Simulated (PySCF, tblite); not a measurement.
# C₄H₆O: protonation, NMR shifts, electronic excitations, part 3 of 4

tblite 0.8.0 and PySCF 2.14.0. Atoms count from 0. Earlier steps stand in the parts before.

### 20 Protonation: M06-2X/def2-TZVP

This step combines the energies above: geometries from PBE0-D3(BJ)/def2-SVP, zero-point and thermal terms from GFN2-xTB.

The job: settings as JSON, then the geometry in Å.

```
{"job": {"kind": "pa", "geom": {"xc": "PBE0", "basis": "def2-SVP", "d3": "d3bj", "grid": 1}, "level": {"xc": "M06-2X", "basis": "def2-TZVP", "grid": 3, "solvents": ["N,N-dimethylformamide", "toluene"]}}, "charge": 0, "multiplicity": 1}
C     -1.357019     0.493032     0.172431
C     -0.304737    -0.507263    -0.291180
C      1.041140    -0.298164     0.359751
C      2.124427     0.072941    -0.290242
O      3.083183     0.389533    -0.869535
H     -1.064444     1.522391    -0.083853
H     -1.492787     0.449969     1.264329
H     -2.332423     0.286252    -0.294968
H     -0.647245    -1.533598    -0.074401
H     -0.195095    -0.455494    -1.385859
H      1.156353    -0.417616     1.441320
```

Output (the driver's rows laid out field by field):

```text
protonation site by site, M06-2X/def2-TZVP // PBE0-D3(BJ)/def2-SVP

row 1
  formula                 C4H7O
  charge                  1
  multiplicity            1
  smiles                  CCCC#[O+]
  kept                    yes
  pieces                  1
  point_group             Cs
  atom                    2
  element                 C
  electronic              868.79
  enthalpy                845.83
  free_energy             813.6
  solution                N,N-dimethylformamide 1059.68, toluene 958.24
  share_gas               1.0
  share_solution          N,N-dimethylformamide 1.0, toluene 1.0

row 2
  formula                 C4H7O
  charge                  1
  multiplicity            1
  smiles                  CCC=C=[OH+]
  kept                    yes
  pieces                  1
  point_group             C1
  atom                    4
  element                 O
  electronic              717.57
  enthalpy                697.86
  free_energy             666.8
  solution                N,N-dimethylformamide 916.5, toluene 813.38
  share_gas               1.913e-26
  share_solution          N,N-dimethylformamide 8.24e-26, toluene 4.184e-26
```

Wall time 7.3 min (1 thread of AMD EPYC, shared host); peak memory 0.7 GiB.

Energy given off on adding a proton (kJ/mol, gas phase, 298 K for the thermal columns):

| site | product | electronic | enthalpy | free energy |
| --- | --- | --- | --- | --- |
| C2 | CCCC#[O+] | 868.8 | 845.8 | 813.6 |
| O4 | CCC=C=[OH+] | 717.6 | 697.9 | 666.8 |

Free energies in a continuum (kJ/mol, same sign; the bare proton is left unsolvated, so these are no solution acidities or basicities): N,N-dimethylformamide: C2 1059.7, O4 916.5; toluene: C2 958.2, O4 813.4.

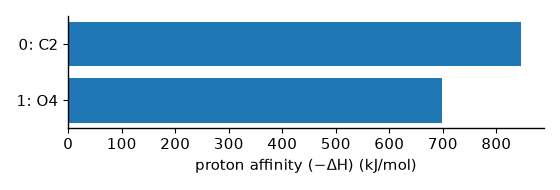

Energy given off on adding a proton, as enthalpies.

### 21 NMR shifts: GIAO PBE0/pcSseg-1

Settings changed since step 20:

```diff
@@ -1,2 +1,2 @@
-{"job": {"kind": "pa", "geom": {"xc": "PBE0", "basis": "def2-SVP", "d3": "d3bj", "grid": 1}, "level": {"xc": "M06-2X", "basis": "def2-TZVP", "grid": 3, "solvents": ["N,N-dimethylformamide", "toluene"]}}, "charge": 0, "multiplicity": 1}
+{"job": {"kind": "nmr", "xc": "PBE0", "basis": "pcSseg-1", "pop": false}, "charge": 0, "multiplicity": 1}
 C     -1.357019     0.493032     0.172431
```

With the program's defaults for keys left out, this is: GIAO PBE0/pcSseg-1 NMR shielding, non-relativistic, gas phase.

Output:

```text
coarse grid: 9152 points
cycle   1  E = -230.8028447028  dE =  6.029e-01  |g| = 6.534e-01  |ddm| = 2.897e+00
cycle   2  E = -230.5910868795  dE =  2.118e-01  |g| = 1.269e+00  |ddm| = 1.202e+00
cycle   3  E = -230.8803810839  dE = -2.893e-01  |g| = 1.944e-01  |ddm| = 8.462e-01
cycle   4  E = -230.8888801424  dE = -8.499e-03  |g| = 5.794e-02  |ddm| = 1.746e-01
cycle   5  E = -230.8896289836  dE = -7.488e-04  |g| = 1.534e-02  |ddm| = 5.560e-02
cycle   6  E = -230.8896863747  dE = -5.739e-05  |g| = 3.076e-03  |ddm| = 1.444e-02
cycle   7  E = -230.8896884774  dE = -2.103e-06  |g| = 8.836e-04  |ddm| = 2.772e-03
final grid: 88272 points
cycle   8  E = -230.9308457584  dE = -1.909e-06  |g| = 1.248e-02  |ddm| = 2.188e-02
cycle   9  E = -230.9307451175  dE =  1.006e-04  |g| = 2.582e-02  |ddm| = 2.306e-02
cycle  10  E = -230.9308759981  dE = -1.309e-04  |g| = 2.426e-03  |ddm| = 1.667e-02
cycle  11  E = -230.9308773433  dE = -1.345e-06  |g| = 1.502e-04  |ddm| = 1.726e-03
cycle  12  E = -230.9308773484  dE = -5.097e-09  |g| = 5.811e-05  |ddm| = 2.069e-04
cycle  13  E = -230.9308773492  dE = -8.297e-10  |g| = 1.749e-05  |ddm| = 6.799e-05
converged SCF energy = -230.9308773492

GIAO shielding tensors (ppm)
atom      isotropic    diamagn.    paramagn.     s11        s22        s33       span
  0 C      163.979     247.015     -83.036    148.925    158.558    184.453     35.528
  1 C      166.243     243.222     -76.980    156.294    166.288    176.145     19.851
  2 C      165.703     258.270     -92.567    135.169    163.844    198.097     62.929
  3 C      -20.111     259.840    -279.951   -100.640    -56.510     96.818    197.457
  4 O      -54.790     401.211    -456.001   -215.230   -102.783    153.642    368.872
  5 H       30.156      29.610       0.546     26.492     28.402     35.574      9.082
  6 H       30.316      29.444       0.872     26.611     28.512     35.824      9.213
  7 H       30.008      28.676       1.332     25.605     27.235     37.182     11.577
  8 H       29.150      29.071       0.079     23.029     28.358     36.063     13.034
  9 H       29.451      30.167      -0.716     24.584     28.588     35.181     10.597
 10 H       28.569      29.464      -0.895     24.435     27.957     33.314      8.879
```

Run time: 16 s. Hardware: 1 thread of AMD EPYC, shared host; peak memory 0.54 GiB.

The references, computed at this level on geometries of the same kind, shield at (ppm): 1H TMS 31.27, 13C TMS 184.4, 17O H2O 334.6. Their shielding less the atom's gives the shift. The references are single molecules in the gas phase, so shifts against H2O, NH3, PH3, H3PO4 or CFCl3 are not on the usual liquid scales and can be off by tens of ppm. Atoms listed in one row are averaged.

| atoms | environment | σ (ppm) | δ (ppm) | δ scaled to CDCl3 |
| --- | --- | --- | --- | --- |
| C3 | central carbon of a ketene | -20.1 | 204.5 | 198.1 |
| C0 | methyl carbon | 164.0 | 20.4 | 19.3 |
| C2 | terminal carbon of a ketene | 165.7 | 18.7 | 17.7 |
| C1 | allylic sp3 CH2 | 166.2 | 18.2 | 17.1 |
| H10 | hydrogen on a terminal carbon of a ketene | 28.57 | 2.70 | 2.77 |
| H8, H9 | hydrogen on an allylic sp3 CH2 | 29.30 | 1.97 | 2.08 |
| H5, H6, H7 | hydrogen on a methyl carbon | 30.16 | 1.11 | 1.27 |
| O4 | carbonyl oxygen | -54.8 | 389.4 | – |

The scaled column applies a straight-line fit of computed shieldings to shifts measured in CDCl3 (root-mean-square error 0.21 ppm for H, 2.0 ppm for C).

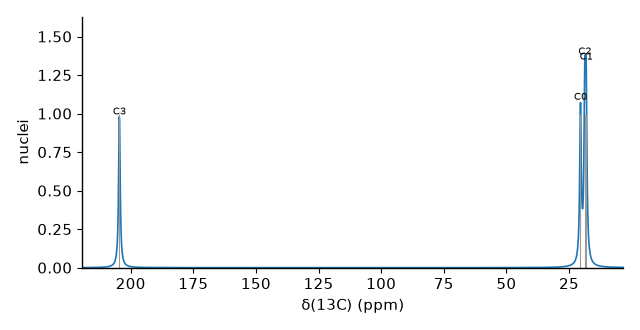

13C lines at the computed shifts, without couplings. Lines are broadened to a width of 0.75 ppm (Lorentzian).

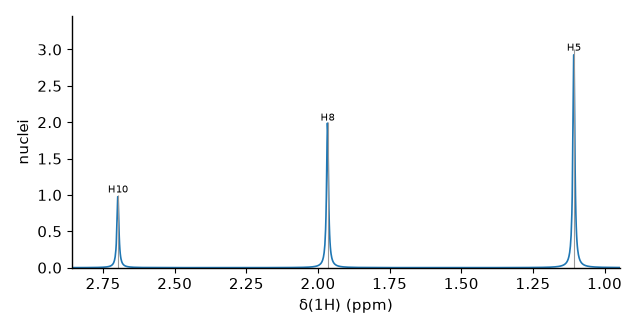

1H lines at the computed shifts, without couplings. Lines are broadened to a width of 0.01 ppm (Lorentzian).

### 22 Electronic excitations: TDDFT B3LYP/def2-SVPD

Settings changed since step 21:

```diff
@@ -1,2 +1,2 @@
-{"job": {"kind": "nmr", "xc": "PBE0", "basis": "pcSseg-1", "pop": false}, "charge": 0, "multiplicity": 1}
+{"job": {"kind": "uv", "xc": "B3LYP", "basis": "def2-SVPD", "nstates": 6, "ntriplets": 0}, "charge": 0, "multiplicity": 1}
 C     -1.357019     0.493032     0.172431
```

Method: TDDFT B3LYP/def2-SVPD, vertical, gas phase, core orbitals frozen in the response.

Output:

```text
coarse grid: 9152 points
cycle   1  E = -230.9247946517  dE =  5.510e-01  |g| = 6.868e-01  |ddm| = 4.300e+00
cycle   2  E = -230.6325378023  dE =  2.923e-01  |g| = 1.423e+00  |ddm| = 1.716e+00
cycle   3  E = -231.0101978110  dE = -3.777e-01  |g| = 2.338e-01  |ddm| = 1.154e+00
cycle   4  E = -231.0229387755  dE = -1.274e-02  |g| = 6.869e-02  |ddm| = 2.982e-01
cycle   5  E = -231.0240224196  dE = -1.084e-03  |g| = 1.953e-02  |ddm| = 1.156e-01
cycle   6  E = -231.0241221436  dE = -9.972e-05  |g| = 3.714e-03  |ddm| = 3.271e-02
cycle   7  E = -231.0241253581  dE = -3.215e-06  |g| = 1.062e-03  |ddm| = 6.693e-03
final grid: 88272 points
cycle   8  E = -231.0745271262  dE = -2.367e-05  |g| = 6.265e-03  |ddm| = 1.042e-01
cycle   9  E = -231.0745037098  dE =  2.342e-05  |g| = 1.211e-02  |ddm| = 1.872e-02
cycle  10  E = -231.0745353761  dE = -3.167e-05  |g| = 2.230e-03  |ddm| = 1.166e-02
cycle  11  E = -231.0745364750  dE = -1.099e-06  |g| = 1.156e-04  |ddm| = 2.233e-03
cycle  12  E = -231.0745364764  dE = -1.408e-09  |g| = 9.987e-05  |ddm| = 3.744e-04
cycle  13  E = -231.0745364790  dE = -2.609e-09  |g| = 2.310e-05  |ddm| = 1.549e-04
cycle  14  E = -231.0745364791  dE = -1.021e-10  |g| = 6.980e-06  |ddm| = 3.462e-05
converged SCF energy = -231.0745364791

Static polarisability (au): isotropic 53.737, principal 43.504 44.731 72.976

Singlet excitations
state   eV       nm        f      main configurations
  1   3.5509    349.2   0.00003   H->L 0.99
  2   5.8454    212.1   0.01917   H->L+1 0.91
  3   6.5578    189.1   0.05469   H->L+2 0.82
  4   6.7144    184.7   0.01178   H->L+3 0.91
  5   7.0731    175.3   0.01523   H->L+4 0.57, H->L+5 0.34
  6   7.3450    168.8   0.02714   H->L+5 0.41, H-2->L 0.20, H-1->L 0.19
```

It took 26 s on 1 thread of AMD EPYC, shared host; peak memory 0.64 GiB.

The orbitals next to the gap, with their largest atomic shares:

| orbital | eV | atoms |
| --- | --- | --- |
| HOMO−3 | -10.76 | C0 32 %, C1 32 %, O4 8 % |
| HOMO−2 | -9.97 | C0 28 %, C1 18 %, H7 14 % |
| HOMO−1 | -9.66 | C1 26 %, C0 24 %, H9 13 % |
| HOMO | -6.45 | C2 39 %, C3 22 %, O4 22 % |
| LUMO | -1.22 | C3 38 %, O4 31 %, C2 13 % |
| LUMO+1 | 0.41 | C3 26 %, C0 15 %, C1 11 % |
| LUMO+2 | 0.90 | C3 27 %, O4 15 %, C0 14 % |

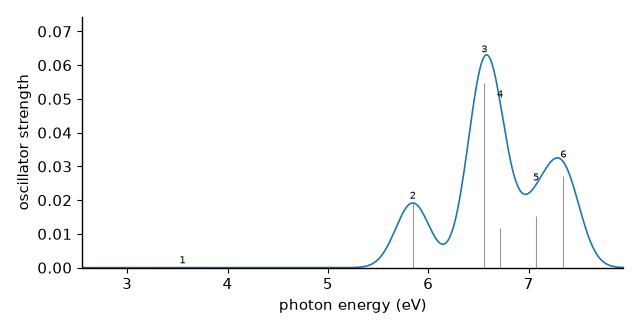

Absorption spectrum from the 6 singlet states computed; above the last one it falls off for lack of states. Lines are broadened to a width of 0.40 eV (Gaussian).

Further results of this job:

| property | computed |
| --- | --- |
| dipole moment (D) | 1.97 |
| polarisability (Å³) | 7.96 |
| HOMO–LUMO gap (eV) | 5.24 |
| −ε(HOMO) (eV) | 6.45 |

### 23 NMR shifts (C4H7O+, CCCC#[O+]): GIAO PBE0/pcSseg-1

The job: settings as JSON, then the geometry in Å.

```
{"job": {"kind": "nmr", "xc": "PBE0", "basis": "pcSseg-1", "pop": false}, "charge": 1, "multiplicity": 1}
C     -1.468864     0.362042     0.248281
C     -0.244860    -0.227470    -0.429615
C      1.038794     0.214842     0.336221
C      2.223718    -0.317153    -0.239512
O      3.129536    -0.760759    -0.722804
H     -1.449424     1.461805     0.245110
H     -1.568043     0.014349     1.287137
H     -2.367067     0.041910    -0.298363
H     -0.288424    -1.326871    -0.438429
H     -0.166947     0.113910    -1.472749
H      1.036956    -0.122673     1.392484
H      1.168164     1.316068     0.341743
```

With the program's defaults for keys left out, this is: GIAO PBE0/pcSseg-1 NMR shielding, non-relativistic, gas phase.

Output:

```text
coarse grid: 9776 points
cycle   1  E = -231.1034365015  dE =  9.094e-01  |g| = 7.102e-01  |ddm| = 2.930e+00
cycle   2  E = -230.6912741102  dE =  4.122e-01  |g| = 1.682e+00  |ddm| = 1.400e+00
cycle   3  E = -231.2117198816  dE = -5.204e-01  |g| = 1.701e-01  |ddm| = 8.433e-01
cycle   4  E = -231.2182519044  dE = -6.532e-03  |g| = 5.940e-02  |ddm| = 1.783e-01
cycle   5  E = -231.2190065625  dE = -7.547e-04  |g| = 1.078e-02  |ddm| = 4.236e-02
cycle   6  E = -231.2190311712  dE = -2.461e-05  |g| = 2.801e-03  |ddm| = 9.685e-03
cycle   7  E = -231.2190329154  dE = -1.744e-06  |g| = 7.424e-04  |ddm| = 2.223e-03
final grid: 93648 points
cycle   8  E = -231.2605455707  dE = -1.166e-06  |g| = 1.369e-02  |ddm| = 2.073e-02
cycle   9  E = -231.2604190620  dE =  1.265e-04  |g| = 2.955e-02  |ddm| = 2.104e-02
cycle  10  E = -231.2605811839  dE = -1.621e-04  |g| = 2.552e-03  |ddm| = 1.447e-02
cycle  11  E = -231.2605826342  dE = -1.450e-06  |g| = 2.081e-04  |ddm| = 1.733e-03
cycle  12  E = -231.2605826445  dE = -1.032e-08  |g| = 8.215e-05  |ddm| = 2.532e-04
cycle  13  E = -231.2605826461  dE = -1.611e-09  |g| = 1.914e-05  |ddm| = 6.771e-05
cycle  14  E = -231.2605826462  dE = -7.014e-11  |g| = 6.529e-06  |ddm| = 1.475e-05
converged SCF energy = -231.2605826462

GIAO shielding tensors (ppm)
atom      isotropic    diamagn.    paramagn.     s11        s22        s33       span
  0 C      165.677     246.066     -80.388    154.764    157.374    184.894     30.130
  1 C      157.708     249.790     -92.082    140.932    160.024    172.167     31.235
  2 C      169.934     253.724     -83.790    143.647    169.175    196.981     53.334
  3 C       21.619     262.676    -241.057   -106.637   -102.425    273.919    380.556
  4 O      -26.792     395.882    -422.674   -216.191   -204.619    340.432    556.623
  5 H       29.638      28.288       1.350     25.324     27.702     35.888     10.564
  6 H       29.654      28.389       1.265     25.331     27.731     35.900     10.569
  7 H       28.973      27.061       1.911     24.294     25.783     36.841     12.547
  8 H       28.742      30.536      -1.794     23.792     28.044     34.390     10.598
  9 H       28.733      30.378      -1.645     23.791     28.004     34.405     10.614
 10 H       27.662      27.396       0.266     22.958     26.447     33.581     10.623
 11 H       27.651      27.196       0.456     22.960     26.393     33.601     10.641
```

Run time: 18 s. Hardware: 1 thread of AMD EPYC, shared host; peak memory 0.58 GiB.

The references, computed at this level on geometries of the same kind, shield at (ppm): 1H TMS 31.27, 13C TMS 184.4, 17O H2O 334.6. Their shielding less the atom's gives the shift. The references are single molecules in the gas phase, so shifts against H2O, NH3, PH3, H3PO4 or CFCl3 are not on the usual liquid scales and can be off by tens of ppm. Atoms listed in one row are averaged.

| atoms | environment | σ (ppm) | δ (ppm) |
| --- | --- | --- | --- |
| C3 | acylium carbon | 21.6 | 162.8 |
| C1 | sp3 CH2 | 157.7 | 26.7 |
| C0 | methyl carbon | 165.7 | 18.7 |
| C2 | sp3 CH2 | 169.9 | 14.5 |
| H10, H11 | hydrogen on an sp3 CH2 | 27.66 | 3.61 |
| H8, H9 | hydrogen on an sp3 CH2 | 28.74 | 2.53 |
| H5, H6, H7 | hydrogen on a methyl carbon | 29.42 | 1.85 |
| O4 | oxygen bonded to C | -26.8 | 361.4 |

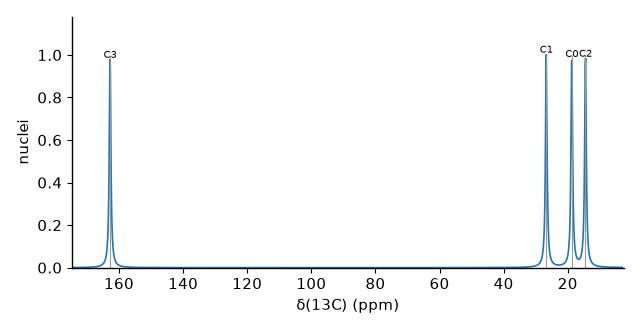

13C lines at the computed shifts, without couplings. Lines are broadened to a width of 0.59 ppm (Lorentzian).

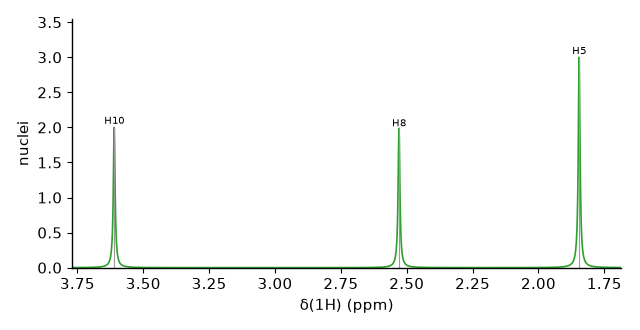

1H lines at the computed shifts, without couplings. Lines are broadened to a width of 0.01 ppm (Lorentzian).

### 24 Electronic excitations (C₄H₇O+, CCCC#[O+]): TDDFT B3LYP/def2-SVPD

Settings changed since step 23:

```diff
@@ -1,2 +1,2 @@
-{"job": {"kind": "nmr", "xc": "PBE0", "basis": "pcSseg-1", "pop": false}, "charge": 1, "multiplicity": 1}
+{"job": {"kind": "uv", "xc": "B3LYP", "basis": "def2-SVPD", "nstates": 6, "ntriplets": 0}, "charge": 1, "multiplicity": 1}
 C     -1.468864     0.362042     0.248281
```

Level: TDDFT B3LYP/def2-SVPD, vertical, gas phase, core orbitals frozen in the response.

Output:

```text
coarse grid: 9776 points
cycle   1  E = -231.2264663325  dE =  8.548e-01  |g| = 7.381e-01  |ddm| = 4.516e+00
cycle   2  E = -230.6914519396  dE =  5.350e-01  |g| = 1.848e+00  |ddm| = 2.708e+00
cycle   3  E = -231.3427014244  dE = -6.512e-01  |g| = 2.006e-01  |ddm| = 1.582e+00
cycle   4  E = -231.3523690700  dE = -9.668e-03  |g| = 6.899e-02  |ddm| = 3.980e-01
cycle   5  E = -231.3534475949  dE = -1.079e-03  |g| = 1.186e-02  |ddm| = 9.286e-02
cycle   6  E = -231.3534790681  dE = -3.147e-05  |g| = 3.437e-03  |ddm| = 2.190e-02
cycle   7  E = -231.3534818459  dE = -2.778e-06  |g| = 8.219e-04  |ddm| = 5.171e-03
final grid: 93648 points
cycle   8  E = -231.4041011948  dE = -2.670e-05  |g| = 6.568e-03  |ddm| = 7.267e-02
cycle   9  E = -231.4040743721  dE =  2.682e-05  |g| = 1.332e-02  |ddm| = 1.784e-02
cycle  10  E = -231.4041101627  dE = -3.579e-05  |g| = 2.259e-03  |ddm| = 1.120e-02
cycle  11  E = -231.4041112114  dE = -1.049e-06  |g| = 2.070e-04  |ddm| = 2.332e-03
cycle  12  E = -231.4041112214  dE = -1.009e-08  |g| = 8.406e-05  |ddm| = 5.672e-04
cycle  13  E = -231.4041112233  dE = -1.812e-09  |g| = 2.078e-05  |ddm| = 1.519e-04
cycle  14  E = -231.4041112233  dE = -8.771e-11  |g| = 6.403e-06  |ddm| = 3.032e-05
converged SCF energy = -231.4041112233

Static polarisability (au): isotropic 47.869, principal 37.343 40.684 65.580

Singlet excitations
state   eV       nm        f      main configurations
  1   5.4596    227.1   0.00013   H->L 0.99
  2   5.6153    220.8   0.00209   H->L+1 0.99
  3   5.8441    212.2   0.00001   H-1->L+1 0.99
  4   5.8839    210.7   0.02828   H-1->L 0.94
  5   6.4927    191.0   0.00015   H-2->L+1 0.99
  6   6.5507    189.3   0.10094   H-2->L 0.92
```

Wall time 26 s (1 thread of AMD EPYC, shared host); peak memory 0.67 GiB.

Frontier orbitals and where they lie:

| orbital | eV | atoms |
| --- | --- | --- |
| HOMO−3 | -16.63 | C1 23 %, C0 18 %, C2 15 % |
| HOMO−2 | -15.47 | C0 37 %, C1 33 %, H7 6 % |
| HOMO−1 | -14.77 | C0 39 %, H7 20 %, C1 12 % |
| HOMO | -14.49 | C0 32 %, C1 20 %, H5 13 % |
| LUMO | -8.11 | C3 44 %, O4 33 %, C2 9 % |
| LUMO+1 | -8.05 | C3 45 %, O4 34 %, C2 12 % |
| LUMO+2 | -5.03 | C3 39 %, C2 18 %, O4 16 % |

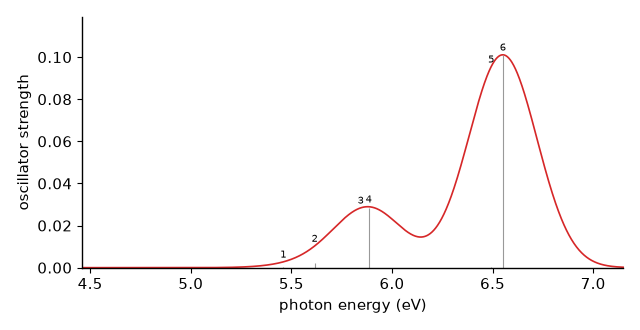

Absorption spectrum from the 6 singlet states computed; above the last one it falls off for lack of states. Lines are broadened to a width of 0.40 eV (Gaussian).

Ground-state properties from the same run:

| property | computed |
| --- | --- |
| polarisability (Å³) | 7.09 |
| HOMO–LUMO gap (eV) | 6.38 |
| −ε(HOMO) (eV) | 14.49 |

(Continued in part 4 of 4.)
